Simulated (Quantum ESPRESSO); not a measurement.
# The band structure of Sb

A single layer of Sb with a hexagonal cell, 1.6 Å from its lowest to its highest nuclei; a = 4.136 Å in the plane. These bands were computed with PBE and spin–orbit coupling in Quantum ESPRESSO (a plane-wave cutoff of 1197 eV). Dots are the computed points. Zero is the top of the valence band.

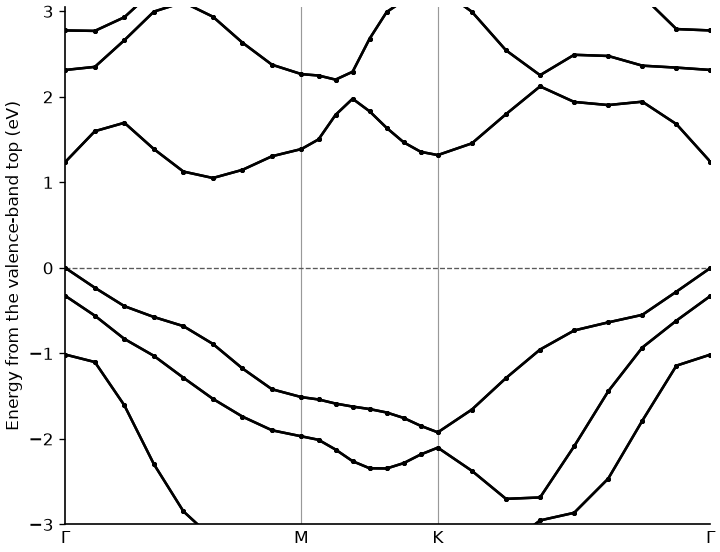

On the lines shown, the highest filled state is at Γ, the lowest empty one between M and Γ (about 37 % of the way from M). The gap between them is 1.05 eV and indirect; the smallest vertical gap is 1.24 eV, at Γ. PBE as a rule gives too small a gap, so the measured one is probably larger.

| point | highest filled (eV) | lowest empty (eV) | difference (eV) |
| --- | --- | --- | --- |
| Γ | 0.00 | 1.24 | 1.24 |
| M | −1.51 | 1.39 | 2.90 |
| K | −1.92 | 1.32 | 3.24 |

Measured cost of this study's runs, whether or not they are used above (Quantum ESPRESSO's pw.x, PBE, spin-orbit, Sb, 2 atoms, cutoff 88 Ry):

| run | k-mesh | hardware | wall time |
| --- | --- | --- | --- |
| SCF | 9×9×1 | 8 MPI ranks of Arm Neoverse V1, shared host | 1.7 min |
| bands at fixed density | – | 8 MPI ranks of Arm Neoverse V1, overloaded host | 1.9 min |

Each time is that of one step. Some steps read the files of earlier runs, which need not all be listed here.

[This study's Quantum ESPRESSO runs used version 7.5.]
